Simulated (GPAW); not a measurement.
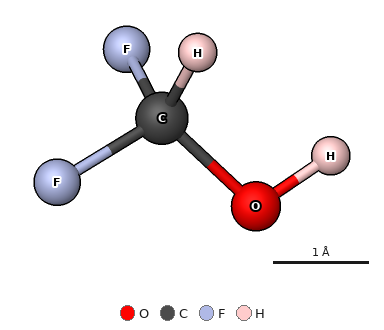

The starting structure (ball-and-stick view, seen at a tilt).

# Geometry relaxation, with input and output: CH$_{2}$F$_{2}$O

System: CH$_{2}$F$_{2}$O, SMILES OC(F)F.
Method: BP86/real-space grid, dispersion D3(BJ), scalar-relativistic datasets (GPAW 26.7.0).

The run did not end well. The geometry comes from this level: UFF from SMILES.

Input (ch2f2o_relax.py)
```python
from ase import Atoms
from ase.calculators.mixing import SumCalculator
from ase.io import write
from ase.optimize import GPMin
from dftd3.ase import DFTD3
from gpaw import GPAW, setup_paths
from gpaw.atom.configurations import parameters
from gpaw.atom.generator import Generator
from gpaw.utilities.adjust_cell import adjust_cell
from rdkit import Chem
from rdkit.Chem import AllChem

rd = Chem.AddHs(Chem.MolFromSmiles("OC(F)F"))
AllChem.EmbedMolecule(rd, randomSeed=448)
AllChem.UFFOptimizeMolecule(rd)
atoms = Atoms([a.GetSymbol() for a in rd.GetAtoms()], positions=rd.GetConformer().GetPositions())
write("start.xyz", atoms)
adjust_cell(atoms, 4.0, h=0.2)

for symbol in ["C", "F", "H", "O"]:
    Generator(symbol, xcname="GGA_X_B88+GGA_C_P86", scalarrel=True, nofiles=True, txt=None).run(**parameters[symbol])
setup_paths.insert(0, ".")

calc = GPAW(mode="fd",
            h=0.2,
            xc="GGA_X_B88+GGA_C_P86",
            occupations={"name": "fermi-dirac", "width": 0.05},
            eigensolver="davidson",
            maxiter=100,
            txt="-")
atoms.calc = SumCalculator([DFTD3(method="BP86", damping="d3bj"), calc])

opt = GPMin(atoms, trajectory="ch2f2o.traj")
converged = opt.run(fmax=0.01, steps=40)
print("Converged:", converged)
print(f"Final energy            {atoms.get_potential_energy():.5f} eV")
write("relaxed.xyz", atoms)
```

Hardware: 1 thread of Arm Neoverse V1, 24 GiB of memory available, shared host.

Run as:
```bash
OMP_NUM_THREADS=1 python ch2f2o_relax.py
```

Log
```
__  _  _
 | _ |_)|_||  |
 |__||  | ||/\| - 26.7.0

units:  Angstrom and eV
cores:  1
OpenMP: False

Versions:
  Python: 3.12.14
  ASE:    3.29.0
  Numpy:  2.5.5
  Scipy:  1.18.1
  Libxc:  7.0.0

        _gpaw.cpython-312-aarch64-linux-gnu.so

Input parameters:
  mode=FD(),
  eigensolver=Davidson(niter=2),
  h=0.2,
  maxiter=100,
  occupations=Occupations(name='fermi-dirac', width=0.05),
  xc=XC(name='GGA_X_B88+GGA_C_P86')

Diagonalizing LCAO Hamiltonian
Converting LCAO to fd mode
       .---------------------------.
      /|                           |
     / |                           |
    /  |                           |
   /   |                           |
  /    |                           |
 *     |                           |
 |     |                           |
 |     |                           |
 |     |         H                 |
 |     |         CF   H            |
 |     |      F    O               |
 |     |                           |
 |     .---------------------------.
 |    /                           /
 |   /                           /
 |  /                           /
 | /                           /
 |/                           /
 *---------------------------*

Atoms  # Å, Bohr magnetons
|   | symbol |        x |        y |        z |    initial magnetic moments |
|---|--------|----------|----------|----------|-----------------------------|
| 0 |      O | 6.350567 | 4.230129 | 4.496450 | ( 0.0000,  0.0000,  0.0000) |
| 1 |      C | 5.197770 | 4.905118 | 4.911137 | ( 0.0000,  0.0000,  0.0000) |
| 2 |      F | 4.084278 | 4.217813 | 4.468013 | ( 0.0000,  0.0000,  0.0000) |
| 3 |      F | 5.183977 | 6.182187 | 4.378956 | ( 0.0000,  0.0000,  0.0000) |
| 4 |      H | 7.115722 | 4.725412 | 4.888986 | ( 0.0000,  0.0000,  0.0000) |
| 5 |      H | 5.165503 | 4.964617 | 6.021044 | ( 0.0000,  0.0000,  0.0000) |

Unit cell  # Å
| periodic |         x |         y |         z |   lengths |    angles |
|----------|-----------|-----------|-----------|-----------|-----------|
|       no | 11.200000 |  0.000000 |  0.000000 | 11.200000 | 90.000000 |
|       no |  0.000000 | 10.400000 |  0.000000 | 10.400000 | 90.000000 |
|       no |  0.000000 |  0.000000 | 10.400000 | 10.400000 | 90.000000 |

Number of symmetries: 1
Symmetry operations  # r_c * U_cc + t_c -> r_c
|   | kind |            matrix            |
|---|------|------------------------------|
| 0 |  E   |  1, 0, 0,  0, 1, 0,  0, 0, 1 |

BZ-sampling:
  Number of BZ points: 1
  Number of IBZ points: 1

  Monkhorst-Pack size: [1, 1, 1]
  Monkhorst-Pack shift: [0, 0, 0]

K-points  # in reciprocal-cell coordinates
|   |                                coordinates |     weight |
|---|--------------------------------------------|------------|
| 0 | (  0.00000000,   0.00000000,   0.00000000) | 1.00000000 |

Uniform wave function grid shape: (np.int64(55), np.int64(51), np.int64(51))
Spin-components: 1 (collinear spins)
Bands:           18
Projectors:      26
Spin-degeneracy: 2
Datatype:        float64

  Storage: CPU
  Wave functions: 20_599_920 bytes (20_599_920 per core)

Parallelization:
  kpt:    1
  domain: 1
  band:   1

Density:
  Valence electrons: 26.0
  Components: 1
  Grid points: [56 52 52]
  Charge: 0.0  # |e|

Potential:
  Grid points: [56 52 52]

species:
  O:
    name:    Oxygen
    Z:       8.0
    valence: 6
    core:    2
    charge:  0.0  # [|e|]
    file:    O.GGA_X_B88+GGA_C_P86
    compensation charges:
      type: gauss
      rc: 0.21  # [Å]
      lmax: 2
    cutoffs:
      filter: 1.17  # [Å]
      core: 0.83  # [Å]
    projectors
    | kind |    occ | energy [eV] | rcut [Å] |
    |------|--------|-------------|----------|
    |   2s |  2.000 |     -24.056 |    0.688 |
    |   2p |  4.000 |      -9.125 |    0.598 |
    |    s |        |       3.155 |    0.688 |
    |    p |        |      18.087 |    0.598 |
    |    d |        |       0.000 |    0.619 |

    Using partial waves for O as LCAO basis

  C:
    name:    Carbon
    Z:       6.0
    valence: 4
    core:    2
    charge:  0.0  # [|e|]
    file:    C.GGA_X_B88+GGA_C_P86
    compensation charges:
      type: gauss
      rc: 0.20  # [Å]
      lmax: 2
    cutoffs:
      filter: 1.14  # [Å]
      core: 1.14  # [Å]
    projectors
    | kind |    occ | energy [eV] | rcut [Å] |
    |------|--------|-------------|----------|
    |   2s |  2.000 |     -13.856 |    0.635 |
    |   2p |  2.000 |      -5.379 |    0.635 |
    |    s |        |      13.355 |    0.635 |
    |    p |        |      21.833 |    0.635 |
    |    d |        |       0.000 |    0.635 |

    Using partial waves for C as LCAO basis

  F:
    name:    Fluorine
    Z:       9.0
    valence: 7
    core:    2
    charge:  0.0  # [|e|]
    file:    F.GGA_X_B88+GGA_C_P86
    compensation charges:
      type: gauss
      rc: 0.20  # [Å]
      lmax: 2
    cutoffs:
      filter: 1.14  # [Å]
      core: 0.74  # [Å]
    projectors
    | kind |    occ | energy [eV] | rcut [Å] |
    |------|--------|-------------|----------|
    |   2s |  2.000 |     -29.987 |    0.635 |
    |   2p |  5.000 |     -11.203 |    0.635 |
    |    s |        |      -2.776 |    0.635 |
    |    p |        |      16.008 |    0.635 |
    |    d |        |       0.000 |    0.635 |

    Using partial waves for F as LCAO basis

  H:
    name:    Hydrogen
    Z:       1.0
    valence: 1
    core:    0
    charge:  0.0  # [|e|]
    file:    H.GGA_X_B88+GGA_C_P86
    compensation charges:
      type: gauss
      rc: 0.15  # [Å]
      lmax: 2
    cutoffs:
      filter: 0.85  # [Å]
      core: 0.53  # [Å]
    projectors
    | kind |    occ | energy [eV] | rcut [Å] |
    |------|--------|-------------|----------|
    |   1s |  1.000 |      -6.636 |    0.476 |
    |    s |        |      20.576 |    0.476 |
    |    p |        |       0.000 |    0.476 |

    Using partial waves for H as LCAO basis

Reference energy: -8530.494308  # eV

eigensolver:
  Davidson
  Converge bands: occupied
  niter=2

density mixing:
  MSR1-Mixer
  Pratt-step length: 0.05
  Maximum mixing coefficient: 0.75
  Old densities: 10
  SVD Regularization: 0.005
  Good broyden scale: 1.0
  Trust region scale: 1.0
  Backstep threshold: 4.0
  History deletion threshold: 6.0
  Fourier metric: weight=20.0, sigma=0.015

occupation numbers:
  Fermi-Dirac:
    width: 0.0500  # eV

FastPoissonSolver using
    Stencil: 6*3+1=19 point O(h^6) finite-difference Laplacian
    FFT axes: []
    FST axes: [np.int64(1), np.int64(2), np.int64(0)]

xc functional:
  name: GGA_X_B88+GGA_C_P86 with 2 nearest neighbor stencil
interpolation: tri-quintic # 5. degree polynomial

Initialization done in: 1.282 s

convergence criteria:
- Maximum [total energy] change in last 3 cyles: 0.0005 eV / valence electron
- Maximum integral of absolute [dens]ity change: 0.0001 electrons / valence electron
- Maximum integral of absolute [eigenst]ate change: 4e-08 eV^2 / valence electron
maximum number of iterations: 100

SCF iterations
|iter     |     time |      energy | eigst |  dens |
|---------|----------|-------------|-------|-------|
|iter:   1| 00:00:02 |  -33.770791 | +1.02 |       |
|iter:   2| 00:00:03 |  -33.480572 | +0.09 | -0.90 |
|iter:   3| 00:00:04 |  -32.065375 | +0.20 | -0.94 |
|iter:   4| 00:00:04 |  -31.949665 | -0.24 | -1.43 |
|iter:   5| 00:00:05 |  -31.944985 | -0.82 | -1.80 |
|iter:   6| 00:00:06 |  -31.946830c| -1.46 | -2.24 |
|iter:   7| 00:00:07 |  -31.947215c| -2.11 | -2.65 |
|iter:   8| 00:00:08 |  -31.947295c| -2.78 | -3.06 |
|iter:   9| 00:00:09 |  -31.947325c| -3.34 | -3.59 |
|iter:  10| 00:00:10 |  -31.947339c| -3.82 | -3.83 |
|iter:  11| 00:00:10 |  -31.947341c| -4.32 | -4.25c|
|iter:  12| 00:00:11 |  -31.947343c| -4.76 | -4.59c|
|iter:  13| 00:00:12 |  -31.947343c| -5.24 | -4.66c|
|iter:  14| 00:00:13 |  -31.947344c| -5.67 | -5.03c|
|iter:  15| 00:00:14 |  -31.947344c| -6.15 | -5.12c|
|iter:  16| 00:00:15 |  -31.947344c| -6.59 | -5.24c|
|iter:  17| 00:00:16 |  -31.947344c| -7.09 | -5.44c|
|iter:  18| 00:00:17 |  -31.947344c| -7.33 | -5.79c|
|iter:  19| 00:00:17 |  -31.947344c| -7.87c| -6.01c|

Converged in 19 steps
SCF loop duration: 15.906 s (0.837 s/step)
Energy contributions relative to reference atoms: (reference = -8530.494308)

Energy contributions:
  Kinetic:          32.448093
  Coulomb:         -37.288711
  Zero:              1.490417
  External:          0.000000
  Xc:              -28.597143
  Entropy:          -0.000000
  Spinorbit:         0.000000
  ----------------------------
  Free energy:     -31.947344
  Extrapolated:    -31.947344

dipole moment: (0.350844, 0.103345, 0.422047)  # |e|*Ang

Fermi level: -4.824
Eigenvalues  # (at kpt = [0.000, 0.000, 0.000])
| band index |      eig [eV] | occ [0-2] |
|------------|---------------|-----------|
|          0 |       -31.823 |     2.000 |
|        ... |               |           |
|          5 |       -14.062 |     2.000 |
|          6 |       -13.783 |     2.000 |
|          7 |       -11.134 |     2.000 |
|          8 |       -10.526 |     2.000 |
|          9 |       -10.252 |     2.000 |
|         10 |        -9.891 |     2.000 |
|         11 |        -9.076 |     2.000 |
|         12 |        -8.112 |     2.000 |
|         13 |        -0.810 |     0.000 |
|         14 |         0.330 |     0.000 |
|         15 |         0.803 |     0.000 |
|         16 |         0.805 |     0.000 |
|         17 |         1.794 |     0.000 |

Gap: 7.302 eV
Transition (v -> c):
  (s=0, k=0, n=12, [0.00, 0.00, 0.00]) -> (s=0, k=0, n=13, [0.00, 0.00, 0.00])
No difference between direct/indirect transitions
vacuum-level: 0.000  # V

Forces  # eV/Ang
|        x |        y |        z |
|----------|----------|----------|
| -0.22412 |  0.51515 |  0.19540 |  # O    0
|  0.42496 | -0.52237 |  0.31514 |  # C    1
|  1.05928 |  0.63345 |  0.42142 |  # F    2
| -0.49345 | -0.48565 | -0.17176 |  # F    3
| -0.57143 | -0.44353 | -0.35090 |  # H    4
| -0.31278 |  0.21734 | -0.33563 |  # H    5

Force computation time: 0.038  # s
       Step     Time          Energy          fmax
GPMin:    0 00:00:17      -32.032037        1.307694
       .---------------------------.
      /|                           |
     / |                           |
    /  |                           |
   /   |                           |
  /    |                           |
 *     |                           |
 |     |                           |
 |     |                           |
 |     |         H                 |
 |     |         C   H             |
 |     |      F    O               |
 |     |                           |
 |     .---------------------------.
 |    /                           /
 |   /                           /
 |  /                           /
 | /                           /
 |/                           /
 *---------------------------*

Atoms  # Å, Bohr magnetons
|   | symbol |        x |        y |        z |    initial magnetic moments |
|---|--------|----------|----------|----------|-----------------------------|
| 0 |      O | 6.305563 | 4.332850 | 4.535377 | ( 0.0000,  0.0000,  0.0000) |
| 1 |      C | 5.282414 | 4.801099 | 4.973804 | ( 0.0000,  0.0000,  0.0000) |
| 2 |      F | 4.295886 | 4.344169 | 4.552030 | ( 0.0000,  0.0000,  0.0000) |
| 3 |      F | 5.085897 | 6.085039 | 4.344866 | ( 0.0000,  0.0000,  0.0000) |
| 4 |      H | 7.001319 | 4.637202 | 4.819106 | ( 0.0000,  0.0000,  0.0000) |
| 5 |      H | 5.103331 | 5.007873 | 5.954069 | ( 0.0000,  0.0000,  0.0000) |

Unit cell  # Å
| periodic |         x |         y |         z |   lengths |    angles |
|----------|-----------|-----------|-----------|-----------|-----------|
|       no | 11.200000 |  0.000000 |  0.000000 | 11.200000 | 90.000000 |
|       no |  0.000000 | 10.400000 |  0.000000 | 10.400000 | 90.000000 |
|       no |  0.000000 |  0.000000 | 10.400000 | 10.400000 | 90.000000 |

Initialization done in: 0.558 s

convergence criteria:
- Maximum [total energy] change in last 3 cyles: 0.0005 eV / valence electron
- Maximum integral of absolute [dens]ity change: 0.0001 electrons / valence electron
- Maximum integral of absolute [eigenst]ate change: 4e-08 eV^2 / valence electron
maximum number of iterations: 100

SCF iterations
|iter     |     time |      energy | eigst |  dens |
|---------|----------|-------------|-------|-------|
|iter:   1| 00:00:18 |    1.629772 | +0.97 |       |
|iter:   2| 00:00:19 |    0.232674 | +0.11 | -1.18 |
|iter:   3| 00:00:20 |-1128.739739 | +3.27 | -1.20 |
|iter:   4| 00:00:21 |  100.350940 | +2.51 | +0.13 |
|iter:   5| 00:00:22 |   52.762288 | +2.95 | -0.18 |
|iter:   6| 00:00:23 |    3.654008 | +2.53 | -0.70 |
|iter:   7| 00:00:23 |  -20.059942 | +2.02 | -1.13 |
|iter:   8| 00:00:24 |  -22.621053 | +1.46 | -1.31 |
|iter:   9| 00:00:25 |  -22.937550 | +0.77 | -1.31 |
|iter:  10| 00:00:26 |  -25.634580 | +0.57 | -1.59 |
|iter:  11| 00:00:27 |-42830.341840 | +5.99 | -1.67 |
|iter:  12| 00:00:28 |  586.835115 | +3.20 | +0.29 |
|iter:  13| 00:00:29 |  403.547273 | +3.17 | +0.26 |
|iter:  14| 00:00:29 |  229.816953 | +3.15 | +0.16 |
|iter:  15| 00:00:30 |  132.996121 | +2.85 | +0.02 |
|iter:  16| 00:00:31 |   80.502407 | +2.60 | -0.11 |
|iter:  17| 00:00:32 |   49.276720 | +2.41 | -0.22 |
|iter:  18| 00:00:33 |   27.811775 | +2.27 | -0.33 |
|iter:  19| 00:00:34 |   13.509189 | +2.06 | -0.45 |
|iter:  20| 00:00:35 |    2.950915 | +1.96 | -0.55 |
|iter:  21| 00:00:36 |   -9.234632 | +2.12 | -0.69 |
|iter:  22| 00:00:36 |  -22.221681 | +2.17 | -0.91 |
|iter:  23| 00:00:37 |  -25.296741 | +1.39 | -1.44 |
|iter:  24| 00:00:38 |  -28.344098 | +0.88 | -1.55 |
|iter:  25| 00:00:39 |  -29.095545 | +0.30 | -1.46 |
|iter:  26| 00:00:40 |  -28.701226 | -0.22 | -1.39 |
|iter:  27| 00:00:41 |  -27.546525 | -0.47 | -1.37 |
|iter:  28| 00:00:42 |  -27.147262 | -0.22 | -1.49 |
|iter:  29| 00:00:43 |  -28.563923 | -0.70 | -1.86 |
|iter:  30| 00:00:43 |  -28.694903 | -0.81 | -1.76 |
|iter:  31| 00:00:44 |  -28.831586 | -1.30 | -1.59 |
|iter:  32| 00:00:45 |  -28.666171 | -0.84 | -1.59 |
|iter:  33| 00:00:46 |-38353.555037 | +5.89 | -1.97 |
|iter:  34| 00:00:47 |-336396.602688 | +7.58 | +0.29 |
|iter:  35| 00:00:48 |-609278.437442 | +8.06 | +0.30 |
|iter:  36| 00:00:49 |-974652.050851 | +8.53 | +0.30 |
|iter:  37| 00:00:50 |-1530724.274608 | +8.90 | +0.30 |
|iter:  38| 00:00:50 |-2128354.406997 | +9.14 | +0.30 |
|iter:  39| 00:00:51 |-2680007.698961 | +9.28 | +0.30 |
|iter:  40| 00:00:52 |-3127610.077238 | +9.37 | +0.30 |
|iter:  41| 00:00:53 |-3687288.483501 | +9.46 | +0.30 |
|iter:  42| 00:00:54 |-4191012.806570 | +9.55 | +0.30 |
|iter:  43| 00:00:55 |-4788065.993942 | +9.63 | +0.30 |
|iter:  44| 00:00:56 |-5446430.103970 | +9.67 | +0.30 |
|iter:  45| 00:00:57 |-6069946.806704 | +9.70 | +0.30 |
|iter:  46| 00:00:57 |-6508442.574559 | +9.70 | +0.30 |
|iter:  47| 00:00:58 |-6821838.962354 | +9.67 | +0.30 |
|iter:  48| 00:00:59 |-6959827.974205 | +9.62 | +0.30 |
|iter:  49| 00:01:00 |-7188800.373125 | +9.57 | +0.30 |
|iter:  50| 00:01:01 |-7406481.562814 | +9.52 | +0.30 |
|iter:  51| 00:01:02 |-7552769.510497 | +9.46 | +0.30 |
|iter:  52| 00:01:03 |-7718718.125701 | +9.41 | +0.30 |
|iter:  53| 00:01:04 |-7876306.551425 | +9.38 | +0.30 |
|iter:  54| 00:01:04 |-8045743.666525 | +9.35 | +0.30 |
|iter:  55| 00:01:05 |-8163659.931649 | +9.32 | +0.30 |
|iter:  56| 00:01:06 |-8310338.283547 | +9.30 | +0.30 |
|iter:  57| 00:01:07 |-8453655.349510 | +9.28 | +0.30 |
|iter:  58| 00:01:08 |-8583857.096106 | +9.24 | +0.30 |
|iter:  59| 00:01:09 |-8688737.079346 | +9.20 | +0.30 |
|iter:  60| 00:01:10 |-8780132.269101 | +9.14 | +0.30 |
|iter:  61| 00:01:11 |-8859239.734861 | +9.09 | +0.30 |
|iter:  62| 00:01:11 |-8927946.650566 | +9.03 | +0.30 |
|iter:  63| 00:01:12 |-8984864.748365 | +8.97 | +0.30 |
|iter:  64| 00:01:13 |-9033529.790522 | +8.90 | +0.30 |
|iter:  65| 00:01:14 |-9018425.820990 | +8.83 | +0.30 |
|iter:  66| 00:01:15 |-9053638.840355 | +8.77 | +0.30 |
|iter:  67| 00:01:16 |-9085954.781527 | +8.70 | +0.30 |
|iter:  68| 00:01:17 |-9111701.697360 | +8.63 | +0.30 |
|iter:  69| 00:01:18 |-9132166.330586 | +8.57 | +0.30 |
|iter:  70| 00:01:18 |-9150202.747699 | +8.50 | +0.30 |
|iter:  71| 00:01:19 |-9164479.799447 | +8.43 | +0.30 |
|iter:  72| 00:01:20 |-3925568.216815 | +7.62 | +0.30 |
|iter:  73| 00:01:21 |-778902.731589 | +8.36 | +0.30 |
|iter:  74| 00:01:22 |-124766.595618 | +7.18 | +0.30 |
|iter:  75| 00:01:23 |-280065.251553 | +7.91 | +0.29 |
|iter:  76| 00:01:24 |-193892.237045 | +7.60 | +0.30 |
|iter:  77| 00:01:25 |-47315.928870 | +6.33 | +0.30 |
|iter:  78| 00:01:25 |-6447521.504778 |+10.18 | +0.29 |
|iter:  79| 00:01:26 |-5936188.231277 |+10.05 | +0.30 |
|iter:  80| 00:01:27 |-17896679.108504 |+11.40 | +0.30 |
|iter:  81| 00:01:28 |-12367876.453831 |+11.18 | +0.29 |
|iter:  82| 00:01:29 |-22947040.189452 |+11.77 | +0.29 |
|iter:  83| 00:01:30 |-2306685.613705 | +9.55 | +0.30 |
|iter:  84| 00:01:31 |-505175153.601003 |+14.10 | +0.30 |
|iter:  85| 00:01:31 |-3752498643.885824 |+15.66 | +0.29 |
|iter:  86| 00:01:32 |-6844876740.627245 |+16.05 | +0.26 |
|iter:  87| 00:01:33 |-9152866361.837898 |+16.18 | +0.27 |
|iter:  88| 00:01:34 |-10772531800.135406 |+16.17 | +0.31 |
|iter:  89| 00:01:35 |-9358896786.545052 |+16.05 | +0.36 |
|iter:  90| 00:01:36 |-8110602754.534174 |+15.76 | +0.35 |
|iter:  91| 00:01:37 |-6881894329.375713 |+15.60 | +0.36 |
|iter:  92| 00:01:38 |-2177988738.742948 |+14.97 | +0.35 |
|iter:  93| 00:01:38 |-541250451.642100 |+14.32 | +0.31 |
|iter:  94| 00:01:39 |-91987085.756637 |+12.90 | +0.22 |
|iter:  95| 00:01:40 |-124754617.429612 |+13.28 | +0.20 |
|iter:  96| 00:01:41 |-16083809.398372 |+11.47 | +0.19 |
|iter:  97| 00:01:42 |-25484280.222220 |+11.92 | +0.20 |
|iter:  98| 00:01:43 |-24853367.041601 |+11.90 | +0.22 |
|iter:  99| 00:01:44 |-14960448.298691 |+11.21 | +0.24 |
|iter: 100| 00:01:44 |-123357376.087810 |+13.07 | +0.24 |
gpaw.KohnShamConvergenceError
```

What the run reported

```csv
quantity,value
outcome,not converged
wall time,1.8 min
peak memory,0.45 GiB
```

What went wrong

The run did not converge. Its last values aren't those of a finished run. Further notes kept with the run: datasets made with stock radii, not tested.
